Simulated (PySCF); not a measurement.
# CN···CH4···CH4N: magnetic exchange

Wanted: magnetic exchange for CN···CH4···CH4N.

Programs: PySCF 2.14.0, with routines of our own; each step states its level. All values are computed. Atoms count from 0.

## 1. The starting structure

13 atoms, charge 0, high-spin multiplicity 3; geometry from: GFN2-xTB fragments, placed rigidly.

The system (radical pair across a spacer): CN···CH4···CH4N. The radical centres are 7.62 Å apart, edge to face; the spin sites are atoms 0, 1 (1 unpaired) and atoms 2, 3, 4, 5, 6, 7 (1 unpaired).

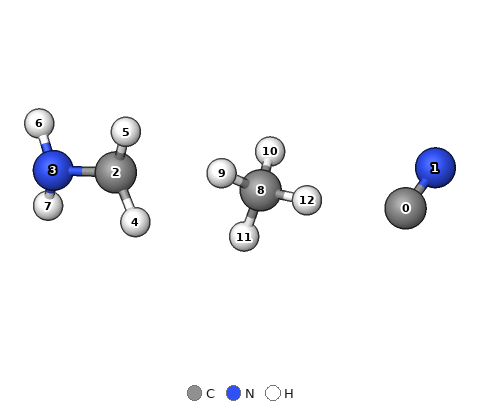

The starting geometry (carbon grey, nitrogen blue, hydrogen white).

## 2. Magnetic exchange: CASSCF and SC-NEVPT2/def2-SVP (2,2)

What the job is given:

```
{"job": {"kind": "cas", "basis": "def2-SVP", "active": "magnetic", "zfs": true}, "charge": 0, "high_spin_multiplicity": 3, "spin_sites": [[[0, 1], 1], [[2, 3, 4, 5, 6, 7], 1]]}
C      0.036600    -0.029200    -5.292100
N     -1.099100    -0.029200    -5.292100
C      0.036600    -0.029200     2.332000
N      0.324800     0.137200     3.685300
H      0.632700    -0.751300     1.807000
H     -0.290900     0.847300     1.806000
H     -0.331400     0.727600     4.177600
H      0.507700    -0.727100     4.176400
C      0.036600    -0.029200    -1.480000
H      0.530400     0.920500    -1.321100
H     -0.960000     0.007700    -1.059900
H      0.602500    -0.815300    -0.997500
H     -0.026600    -0.229700    -2.541600
```

Level: CASSCF and SC-NEVPT2/def2-SVP spin states, gas phase.

Started as:

```sh
$ OMP_NUM_THREADS=1 python exch_run.py task.json out
```

This one command runs all jobs of the session in turn.

The program printed:

```text
start orbitals: natural orbitals of the high-spin HF determinant (converged)
active space: 2 electrons in 2 orbitals, 19 closed; orbitals optimised for multiplicities 3 1
macro   0  E = -226.7986915009  dE =  0.000e+00  |g| = 9.149e-02
macro   1  E = -226.7999889829  dE = -1.297e-03  |g| = 3.300e-02
macro   2  E = -226.8003511249  dE = -3.621e-04  |g| = 1.685e-02
macro   3  E = -226.8004251643  dE = -7.404e-05  |g| = 1.094e-02
macro   4  E = -226.8004525973  dE = -2.743e-05  |g| = 5.797e-03
macro   5  E = -226.8004559130  dE = -3.316e-06  |g| = 3.269e-03
macro   6  E = -226.8004566410  dE = -7.279e-07  |g| = 6.721e-04
macro   7  E = -226.8004567133  dE = -7.235e-08  |g| = 3.134e-04
macro   8  E = -226.8004567344  dE = -2.110e-08  |g| = 2.015e-04
CASSCF converged, mean energy = -226.8004567344
2S+1 = 3  root 0  E(CAS) = -226.80045675  E(NEVPT2) = -227.52352824  occupations 1.000 1.000
2S+1 = 1  root 0  E(CAS) = -226.80045672  E(NEVPT2) = -227.52352822  occupations 1.001 0.999
2S+1 = 1  root 1  E(CAS) = -226.57090499  E(NEVPT2) = -227.50627575  occupations 2.000 0.000
2S+1 = 1  root 2  E(CAS) = -225.99696921  E(NEVPT2) = -226.95254012  occupations 2.000 0.000
D(spin-spin) = -0.0056 cm-1, E/D = 0.004
D(spin-orbit) = 0.0000 cm-1, D(total) = -0.0056 cm-1, E/D = 0.004
```

Run time: 3.3 s. Hardware: 1 thread of AMD EPYC 9R14, shared host.

In short:

```
                   quantity         value
                 J (CASSCF)        0 cm⁻¹
                 J (NEVPT2)        0 cm⁻¹
low less high spin (NEVPT2)  0.0 kcal/mol
         diradical index y0          1.00
               zero-field D   -0.006 cm⁻¹
```

Mulliken spin populations of the high-spin state:

C0 0.92; N1 0.08; C2 0.88; N3 0.10; H4 0.01; H5 0.01; H6 0.00; H7 0.00; C8 0.00; H9 0.00; H10 0.00; H11 0.00; H12 0.00

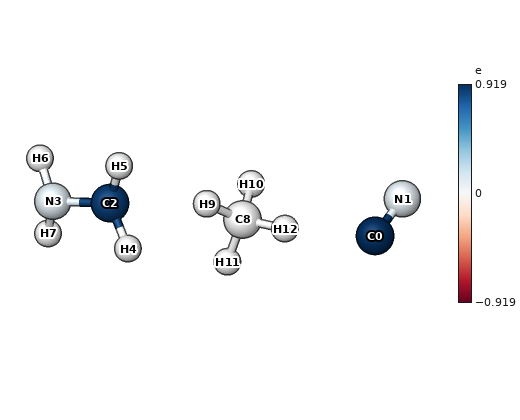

Mulliken spin populations of the high-spin state, as colours on the atoms.

The fields below are evaluated on a grid from the run's orbitals.

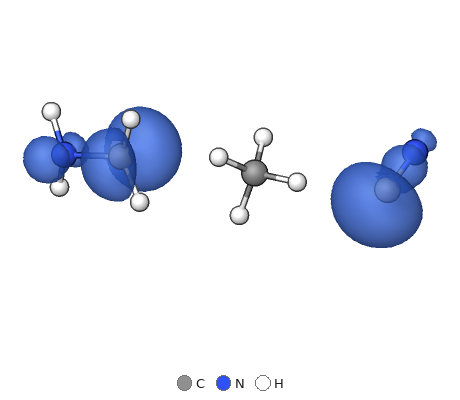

Spin density at ±0.05 e/Å³ (alpha excess blue, beta excess red).

## 3. Magnetic exchange: HF/def2-SVP

The job, as its differences from that of step 2:

```diff
@@ -1,2 +1,2 @@
-{"job": {"kind": "cas", "basis": "def2-SVP", "active": "magnetic", "zfs": true}, "charge": 0, "high_spin_multiplicity": 3, "spin_sites": [[[0, 1], 1], [[2, 3, 4, 5, 6, 7], 1]]}
+{"job": {"kind": "bs", "xc": "HF", "basis": "def2-SVP", "rks": true}, "charge": 0, "high_spin_multiplicity": 3, "spin_sites": [[[0, 1], 1], [[2, 3, 4, 5, 6, 7], 1]]}
 C      0.036600    -0.029200    -5.292100
```

Level: HF/def2-SVP high-spin, broken-symmetry and restricted single points, gas phase.

The program printed:

```text
high-spin state, multiplicity 3
final grid: 98584 points
cycle   1  E = -226.7055370406  dE =  8.682e-02  |g| = 3.420e-01  |ddm| = 2.355e+00
cycle   2  E = -226.7634583713  dE = -5.792e-02  |g| = 2.245e-01  |ddm| = 4.989e-01
cycle   3  E = -226.7877100611  dE = -2.425e-02  |g| = 1.027e-01  |ddm| = 2.264e-01
cycle   4  E = -226.7966308989  dE = -8.921e-03  |g| = 3.980e-02  |ddm| = 1.140e-01
cycle   5  E = -226.8013330734  dE = -4.702e-03  |g| = 3.551e-02  |ddm| = 8.577e-02
cycle   6  E = -226.8068909433  dE = -5.558e-03  |g| = 2.919e-02  |ddm| = 1.133e-01
cycle   7  E = -226.8116377797  dE = -4.747e-03  |g| = 2.290e-02  |ddm| = 1.248e-01
cycle   8  E = -226.8137205501  dE = -2.083e-03  |g| = 1.976e-02  |ddm| = 6.415e-02
cycle   9  E = -226.8163509322  dE = -2.630e-03  |g| = 1.424e-02  |ddm| = 9.373e-02
cycle  10  E = -226.8184105329  dE = -2.060e-03  |g| = 4.952e-03  |ddm| = 1.278e-01
cycle  11  E = -226.8185431990  dE = -1.327e-04  |g| = 3.177e-03  |ddm| = 4.418e-02
cycle  12  E = -226.8185475170  dE = -4.318e-06  |g| = 1.541e-03  |ddm| = 1.775e-02
cycle  13  E = -226.8185556221  dE = -8.105e-06  |g| = 1.173e-03  |ddm| = 1.727e-02
cycle  14  E = -226.8185602883  dE = -4.666e-06  |g| = 2.481e-04  |ddm| = 6.445e-03
cycle  15  E = -226.8185603557  dE = -6.746e-08  |g| = 1.011e-04  |ddm| = 6.403e-04
cycle  16  E = -226.8185603812  dE = -2.547e-08  |g| = 4.637e-05  |ddm| = 5.058e-04
cycle  17  E = -226.8185603852  dE = -3.968e-09  |g| = 2.107e-05  |ddm| = 1.604e-04
converged SCF energy = -226.8185603852

broken-symmetry state, M_S = 0, start: spins of the second site flipped
final grid: 98584 points
cycle   1  E = -226.8072633296  dE = -8.572e-03  |g| = 4.024e-02  |ddm| = 1.272e-01
cycle   2  E = -226.8098315604  dE = -2.568e-03  |g| = 2.791e-02  |ddm| = 5.740e-02
cycle   3  E = -226.8121222175  dE = -2.291e-03  |g| = 2.299e-02  |ddm| = 5.826e-02
cycle   4  E = -226.8134371121  dE = -1.315e-03  |g| = 2.046e-02  |ddm| = 3.675e-02
cycle   5  E = -226.8161073362  dE = -2.670e-03  |g| = 1.513e-02  |ddm| = 9.045e-02
cycle   6  E = -226.8180301325  dE = -1.923e-03  |g| = 8.090e-03  |ddm| = 1.007e-01
cycle   7  E = -226.8185502630  dE = -5.201e-04  |g| = 1.772e-03  |ddm| = 7.019e-02
cycle   8  E = -226.8185580276  dE = -7.765e-06  |g| = 7.141e-04  |ddm| = 5.202e-03
cycle   9  E = -226.8185601513  dE = -2.124e-06  |g| = 1.971e-04  |ddm| = 4.399e-03
cycle  10  E = -226.8185602183  dE = -6.699e-08  |g| = 9.228e-05  |ddm| = 6.616e-04
cycle  11  E = -226.8185602320  dE = -1.368e-08  |g| = 4.955e-05  |ddm| = 2.183e-04
cycle  12  E = -226.8185602388  dE = -6.819e-09  |g| = 2.502e-05  |ddm| = 1.623e-04
converged SCF energy = -226.8185602388

<S^2> high spin = 2.3034, broken symmetry = 1.3034
E(HS) - E(BS) = -0.03 cm-1
J_noodleman = 0.03 cm-1
J_unprojected = 0.02 cm-1
J_yamaguchi = 0.03 cm-1

restricted closed-shell singlet
final grid: 98584 points
cycle   1  E = -225.5553460148  dE =  1.011e+00  |g| = 1.360e+00  |ddm| = 2.468e+00
cycle   2  E = -215.6179198753  dE =  9.937e+00  |g| = 3.397e+00  |ddm| = 4.608e+00
cycle   3  E = -226.4704742419  dE = -1.085e+01  |g| = 1.019e+00  |ddm| = 3.818e+00
cycle   4  E = -226.6897054921  dE = -2.192e-01  |g| = 3.810e-01  |ddm| = 7.453e-01
cycle   5  E = -226.7131194723  dE = -2.341e-02  |g| = 2.704e-01  |ddm| = 1.956e-01
cycle   6  E = -226.7311478881  dE = -1.803e-02  |g| = 1.343e-01  |ddm| = 2.140e-01
cycle   7  E = -226.7371642458  dE = -6.016e-03  |g| = 3.301e-02  |ddm| = 1.819e-01
cycle   8  E = -226.7375536662  dE = -3.894e-04  |g| = 5.950e-03  |ddm| = 6.302e-02
cycle   9  E = -226.7375698595  dE = -1.619e-05  |g| = 2.776e-03  |ddm| = 1.722e-02
cycle  10  E = -226.7375732907  dE = -3.431e-06  |g| = 6.198e-04  |ddm| = 4.958e-03
cycle  11  E = -226.7375736952  dE = -4.045e-07  |g| = 1.880e-04  |ddm| = 1.541e-03
cycle  12  E = -226.7375737308  dE = -3.558e-08  |g| = 4.562e-05  |ddm| = 4.763e-04
cycle  13  E = -226.7375737325  dE = -1.742e-09  |g| = 1.511e-05  |ddm| = 1.226e-04
converged SCF energy = -226.7375737325
```

Run time: 1.8 s. Hardware: 1 thread of AMD EPYC 9R14, shared host.

The high-spin determinant is itself spin-contaminated (⟨S²⟩ 2.30 against 2.00), which the projection doesn't allow for.

Key values:

```
                                                                           quantity          value
                                                                      J (Yamaguchi)         0 cm⁻¹
                                                      low less high spin, projected   0.0 kcal/mol
closed shell less high spin (no spin gap: the broken-symmetry state lies far lower)  50.8 kcal/mol
```

## 4. Magnetic exchange: wB97X/def2-SVP

The job, as its differences from that of step 3:

```diff
@@ -1,2 +1,2 @@
-{"job": {"kind": "bs", "xc": "HF", "basis": "def2-SVP", "rks": true}, "charge": 0, "high_spin_multiplicity": 3, "spin_sites": [[[0, 1], 1], [[2, 3, 4, 5, 6, 7], 1]]}
+{"job": {"kind": "bs", "xc": "wB97X", "grid": 1, "basis": "def2-SVP", "rks": true}, "charge": 0, "high_spin_multiplicity": 3, "spin_sites": [[[0, 1], 1], [[2, 3, 4, 5, 6, 7], 1]]}
 C      0.036600    -0.029200    -5.292100
```

Method: wB97X/def2-SVP high-spin, broken-symmetry and restricted single points, gas phase.

The program printed:

```text
high-spin state, multiplicity 3
final grid: 45560 points
cycle   1  E = -228.1636694766  dE = -2.435e-02  |g| = 5.921e-02  |ddm| = 2.515e-01
cycle   2  E = -228.1695333427  dE = -5.864e-03  |g| = 3.873e-02  |ddm| = 9.701e-02
cycle   3  E = -228.1719980115  dE = -2.465e-03  |g| = 2.778e-02  |ddm| = 5.187e-02
cycle   4  E = -228.1750082951  dE = -3.010e-03  |g| = 1.854e-02  |ddm| = 9.458e-02
cycle   5  E = -228.1757881164  dE = -7.798e-04  |g| = 1.061e-02  |ddm| = 4.811e-02
cycle   6  E = -228.1760760358  dE = -2.879e-04  |g| = 3.485e-03  |ddm| = 3.708e-02
cycle   7  E = -228.1761048765  dE = -2.884e-05  |g| = 1.676e-03  |ddm| = 1.051e-02
cycle   8  E = -228.1761118863  dE = -7.010e-06  |g| = 9.226e-04  |ddm| = 5.051e-03
cycle   9  E = -228.1761136975  dE = -1.811e-06  |g| = 2.413e-04  |ddm| = 2.820e-03
cycle  10  E = -228.1761138615  dE = -1.640e-07  |g| = 8.627e-05  |ddm| = 8.897e-04
cycle  11  E = -228.1761138817  dE = -2.020e-08  |g| = 4.987e-05  |ddm| = 2.728e-04
cycle  12  E = -228.1761138891  dE = -7.364e-09  |g| = 2.830e-05  |ddm| = 1.409e-04
converged SCF energy = -228.1761138891

broken-symmetry state, M_S = 0, start: spins of the second site flipped
final grid: 45560 points
cycle   1  E = -228.1753080810  dE = -3.266e-03  |g| = 1.875e-02  |ddm| = 7.948e-02
cycle   2  E = -228.1757643533  dE = -4.563e-04  |g| = 1.144e-02  |ddm| = 3.190e-02
cycle   3  E = -228.1758875231  dE = -1.232e-04  |g| = 1.196e-02  |ddm| = 1.763e-02
cycle   4  E = -228.1760268922  dE = -1.394e-04  |g| = 3.983e-03  |ddm| = 1.399e-02
cycle   5  E = -228.1760958808  dE = -6.899e-05  |g| = 2.181e-03  |ddm| = 1.503e-02
cycle   6  E = -228.1761073851  dE = -1.150e-05  |g| = 1.097e-03  |ddm| = 5.357e-03
cycle   7  E = -228.1761127891  dE = -5.404e-06  |g| = 4.614e-04  |ddm| = 5.037e-03
cycle   8  E = -228.1761137056  dE = -9.166e-07  |g| = 2.356e-04  |ddm| = 1.967e-03
cycle   9  E = -228.1761139558  dE = -2.502e-07  |g| = 8.070e-05  |ddm| = 1.270e-03
cycle  10  E = -228.1761139796  dE = -2.384e-08  |g| = 3.133e-05  |ddm| = 3.962e-04
cycle  11  E = -228.1761139820  dE = -2.404e-09  |g| = 9.672e-06  |ddm| = 1.251e-04
converged SCF energy = -228.1761139820

<S^2> high spin = 2.0188, broken symmetry = 1.0188
E(HS) - E(BS) = 0.02 cm-1
J_noodleman = -0.02 cm-1
J_unprojected = -0.01 cm-1
J_yamaguchi = -0.02 cm-1

restricted closed-shell singlet
final grid: 45560 points
cycle   1  E = -226.8724096514  dE =  1.111e+00  |g| = 1.483e+00  |ddm| = 2.427e+00
cycle   2  E = -216.0551908760  dE =  1.082e+01  |g| = 3.741e+00  |ddm| = 4.599e+00
cycle   3  E = -227.1410535464  dE = -1.109e+01  |g| = 1.305e+00  |ddm| = 4.437e+00
cycle   4  E = -227.9514286385  dE = -8.104e-01  |g| = 7.589e-01  |ddm| = 2.413e+00
cycle   5  E = -228.0522403314  dE = -1.008e-01  |g| = 4.574e-01  |ddm| = 4.157e-01
cycle   6  E = -228.0803792605  dE = -2.814e-02  |g| = 3.402e-01  |ddm| = 1.976e-01
cycle   7  E = -228.1037594421  dE = -2.338e-02  |g| = 2.217e-01  |ddm| = 2.100e-01
cycle   8  E = -227.2773000332  dE =  8.265e-01  |g| = 1.064e+00  |ddm| = 2.303e+00
cycle   9  E = -228.0776385428  dE = -8.003e-01  |g| = 3.656e-01  |ddm| = 1.729e+00
cycle  10  E = -227.4486784593  dE =  6.290e-01  |g| = 1.078e+00  |ddm| = 1.389e+00
cycle  11  E = -228.1278629316  dE = -6.792e-01  |g| = 4.477e-02  |ddm| = 1.890e+00
cycle  12  E = -228.1270908452  dE =  7.721e-04  |g| = 8.114e-02  |ddm| = 3.279e-01
cycle  13  E = -228.1298874537  dE = -2.797e-03  |g| = 8.021e-03  |ddm| = 1.310e-01
cycle  14  E = -228.1298475473  dE =  3.991e-05  |g| = 1.218e-02  |ddm| = 1.249e-02
cycle  15  E = -228.1299154839  dE = -6.794e-05  |g| = 4.098e-04  |ddm| = 2.307e-02
cycle  16  E = -228.1299159066  dE = -4.226e-07  |g| = 2.914e-04  |ddm| = 1.686e-03
cycle  17  E = -228.1299160799  dE = -1.733e-07  |g| = 6.019e-04  |ddm| = 1.961e-03
cycle  18  E = -228.1299164242  dE = -3.443e-07  |g| = 8.944e-05  |ddm| = 2.456e-03
cycle  19  E = -228.1299164567  dE = -3.255e-08  |g| = 6.515e-05  |ddm| = 1.103e-03
cycle  20  E = -228.1299164585  dE = -1.809e-09  |g| = 2.492e-05  |ddm| = 1.469e-04
converged SCF energy = -228.1299164585
```

It took 10 s on 1 thread of AMD EPYC 9R14, shared host; peak memory 0.45 GiB.

Key values:

```
                                                                           quantity          value
                                                                      J (Yamaguchi)         0 cm⁻¹
                                                      low less high spin, projected   0.0 kcal/mol
closed shell less high spin (no spin gap: the broken-symmetry state lies far lower)  29.0 kcal/mol
```

## 5. Magnetic exchange: CASSCF and SC-NEVPT2/def2-SVP (4,4)

The job, as its differences from that of step 4:

```diff
@@ -1,2 +1,2 @@
-{"job": {"kind": "bs", "xc": "wB97X", "grid": 1, "basis": "def2-SVP", "rks": true}, "charge": 0, "high_spin_multiplicity": 3, "spin_sites": [[[0, 1], 1], [[2, 3, 4, 5, 6, 7], 1]]}
+{"job": {"kind": "cas", "basis": "def2-SVP", "active": "natural", "max": 4, "thr": 0.008, "zfs": false}, "charge": 0, "high_spin_multiplicity": 3, "spin_sites": [[[0, 1], 1], [[2, 3, 4, 5, 6, 7], 1]]}
 C      0.036600    -0.029200    -5.292100
```

Method: CASSCF and SC-NEVPT2/def2-SVP spin states, gas phase.

The program printed:

```text
start orbitals: natural orbitals of the high-spin HF determinant (converged)
active space: 4 electrons in 4 orbitals, 18 closed; orbitals optimised for multiplicities 3 1
macro   0  E = -226.8308328075  dE =  0.000e+00  |g| = 8.902e-02
macro   1  E = -226.8325888841  dE = -1.756e-03  |g| = 3.153e-02
macro   2  E = -226.8328787372  dE = -2.899e-04  |g| = 1.105e-02
macro   3  E = -226.8329114285  dE = -3.269e-05  |g| = 6.047e-03
macro   4  E = -226.8329260190  dE = -1.459e-05  |g| = 2.815e-03
macro   5  E = -226.8329276963  dE = -1.677e-06  |g| = 1.483e-03
macro   6  E = -226.8329279950  dE = -2.988e-07  |g| = 4.308e-04
macro   7  E = -226.8329280308  dE = -3.580e-08  |g| = 1.540e-04
CASSCF converged, mean energy = -226.8329280308
2S+1 = 3  root 0  E(CAS) = -226.83292806  E(NEVPT2) = -227.52242114  occupations 1.922 1.000 1.000 0.078
2S+1 = 1  root 0  E(CAS) = -226.83292801  E(NEVPT2) = -227.52242123  occupations 1.922 1.001 0.999 0.078
```

It took 0.9 s on 1 thread of AMD EPYC 9R14, shared host; peak memory 0.42 GiB.

From this job:

```
                   quantity         value
                 J (CASSCF)        0 cm⁻¹
                 J (NEVPT2)        0 cm⁻¹
low less high spin (NEVPT2)  0.0 kcal/mol
         diradical index y0          1.00
```

## 6. Magnetic exchange: HF/ANO-RCC-VDZP, X2C

The job, as its differences from that of step 5:

```diff
@@ -1,2 +1,2 @@
-{"job": {"kind": "cas", "basis": "def2-SVP", "active": "natural", "max": 4, "thr": 0.008, "zfs": false}, "charge": 0, "high_spin_multiplicity": 3, "spin_sites": [[[0, 1], 1], [[2, 3, 4, 5, 6, 7], 1]]}
+{"job": {"kind": "bs", "xc": "HF", "basis": "ANO-RCC-VDZP", "rks": true, "x2c": true}, "charge": 0, "high_spin_multiplicity": 3, "spin_sites": [[[0, 1], 1], [[2, 3, 4, 5, 6, 7], 1]]}
 C      0.036600    -0.029200    -5.292100
```

Method: HF/ANO-RCC-VDZP high-spin, broken-symmetry and restricted single points, scalar X2C, gas phase.

The program printed:

```text
high-spin state, multiplicity 3
final grid: 98584 points
cycle   1  E = -227.0682744542  dE =  1.231e-01  |g| = 3.322e-01  |ddm| = 3.344e+00
cycle   2  E = -227.1259730890  dE = -5.770e-02  |g| = 2.172e-01  |ddm| = 5.134e-01
cycle   3  E = -227.1484358178  dE = -2.246e-02  |g| = 9.927e-02  |ddm| = 2.429e-01
cycle   4  E = -227.1565520332  dE = -8.116e-03  |g| = 3.701e-02  |ddm| = 1.165e-01
cycle   5  E = -227.1605490449  dE = -3.997e-03  |g| = 3.241e-02  |ddm| = 9.910e-02
cycle   6  E = -227.1650240200  dE = -4.475e-03  |g| = 2.741e-02  |ddm| = 1.224e-01
cycle   7  E = -227.1692561920  dE = -4.232e-03  |g| = 2.211e-02  |ddm| = 1.410e-01
cycle   8  E = -227.1716338140  dE = -2.378e-03  |g| = 1.843e-02  |ddm| = 9.709e-02
cycle   9  E = -227.1737927621  dE = -2.159e-03  |g| = 1.491e-02  |ddm| = 1.058e-01
cycle  10  E = -227.1761032670  dE = -2.311e-03  |g| = 1.158e-02  |ddm| = 2.059e-01
cycle  11  E = -227.1762603837  dE = -1.571e-04  |g| = 5.644e-03  |ddm| = 4.288e-02
cycle  12  E = -227.1763752216  dE = -1.148e-04  |g| = 3.325e-03  |ddm| = 6.979e-02
cycle  13  E = -227.1763985651  dE = -2.334e-05  |g| = 9.206e-04  |ddm| = 2.478e-02
cycle  14  E = -227.1764014089  dE = -2.844e-06  |g| = 3.984e-04  |ddm| = 6.672e-03
cycle  15  E = -227.1764016656  dE = -2.567e-07  |g| = 1.141e-04  |ddm| = 1.582e-03
cycle  16  E = -227.1764016975  dE = -3.184e-08  |g| = 5.079e-05  |ddm| = 7.086e-04
cycle  17  E = -227.1764017022  dE = -4.742e-09  |g| = 2.075e-05  |ddm| = 1.522e-04
converged SCF energy = -227.1764017022

broken-symmetry state, M_S = 0, start: spins of the second site flipped
final grid: 98584 points
cycle   1  E = -227.1658300228  dE = -9.064e-03  |g| = 4.085e-02  |ddm| = 1.086e-01
cycle   2  E = -227.1683672221  dE = -2.537e-03  |g| = 2.729e-02  |ddm| = 6.463e-02
cycle   3  E = -227.1704479221  dE = -2.081e-03  |g| = 2.226e-02  |ddm| = 7.476e-02
cycle   4  E = -227.1714755858  dE = -1.028e-03  |g| = 1.949e-02  |ddm| = 4.216e-02
cycle   5  E = -227.1738663921  dE = -2.391e-03  |g| = 1.461e-02  |ddm| = 1.190e-01
cycle   6  E = -227.1755769756  dE = -1.711e-03  |g| = 9.263e-03  |ddm| = 1.206e-01
cycle   7  E = -227.1763808331  dE = -8.039e-04  |g| = 2.316e-03  |ddm| = 1.238e-01
cycle   8  E = -227.1763969906  dE = -1.616e-05  |g| = 9.332e-04  |ddm| = 9.535e-03
cycle   9  E = -227.1764013687  dE = -4.378e-06  |g| = 2.624e-04  |ddm| = 8.813e-03
cycle  10  E = -227.1764014977  dE = -1.291e-07  |g| = 1.237e-04  |ddm| = 1.055e-03
cycle  11  E = -227.1764015224  dE = -2.464e-08  |g| = 6.608e-05  |ddm| = 3.509e-04
cycle  12  E = -227.1764015350  dE = -1.260e-08  |g| = 3.475e-05  |ddm| = 2.638e-04
cycle  13  E = -227.1764015399  dE = -4.906e-09  |g| = 1.598e-05  |ddm| = 2.134e-04
converged SCF energy = -227.1764015399

<S^2> high spin = 2.2922, broken symmetry = 1.2922
E(HS) - E(BS) = -0.04 cm-1
J_noodleman = 0.04 cm-1
J_unprojected = 0.02 cm-1
J_yamaguchi = 0.04 cm-1

restricted closed-shell singlet
final grid: 98584 points
cycle   1  E = -225.8974442276  dE =  1.027e+00  |g| = 1.374e+00  |ddm| = 3.429e+00
cycle   2  E = -215.8108726340  dE =  1.009e+01  |g| = 3.467e+00  |ddm| = 5.952e+00
cycle   3  E = -226.8589483537  dE = -1.105e+01  |g| = 9.641e-01  |ddm| = 4.957e+00
cycle   4  E = -227.0519322568  dE = -1.930e-01  |g| = 3.788e-01  |ddm| = 6.362e-01
cycle   5  E = -227.0749212476  dE = -2.299e-02  |g| = 2.707e-01  |ddm| = 1.632e-01
cycle   6  E = -227.0935522984  dE = -1.863e-02  |g| = 1.318e-01  |ddm| = 2.286e-01
cycle   7  E = -227.0994537892  dE = -5.901e-03  |g| = 3.317e-02  |ddm| = 2.068e-01
cycle   8  E = -227.0998636751  dE = -4.099e-04  |g| = 6.347e-03  |ddm| = 7.385e-02
cycle   9  E = -227.0998827096  dE = -1.903e-05  |g| = 2.985e-03  |ddm| = 1.996e-02
cycle  10  E = -227.0998866644  dE = -3.955e-06  |g| = 6.296e-04  |ddm| = 5.846e-03
cycle  11  E = -227.0998870704  dE = -4.060e-07  |g| = 2.038e-04  |ddm| = 1.910e-03
cycle  12  E = -227.0998871133  dE = -4.290e-08  |g| = 5.281e-05  |ddm| = 6.626e-04
cycle  13  E = -227.0998871158  dE = -2.514e-09  |g| = 1.656e-05  |ddm| = 1.726e-04
converged SCF energy = -227.0998871158
```

Run time: 5.8 s. Hardware: 1 thread of AMD EPYC 9R14, shared host; peak memory 0.42 GiB.

The high-spin determinant is itself spin-contaminated (⟨S²⟩ 2.29 against 2.00), which the projection doesn't allow for.

Key values:

```
                                                                           quantity          value
                                                                      J (Yamaguchi)         0 cm⁻¹
                                                      low less high spin, projected   0.0 kcal/mol
closed shell less high spin (no spin gap: the broken-symmetry state lies far lower)  48.0 kcal/mol
```

[end of part 1 of 2]
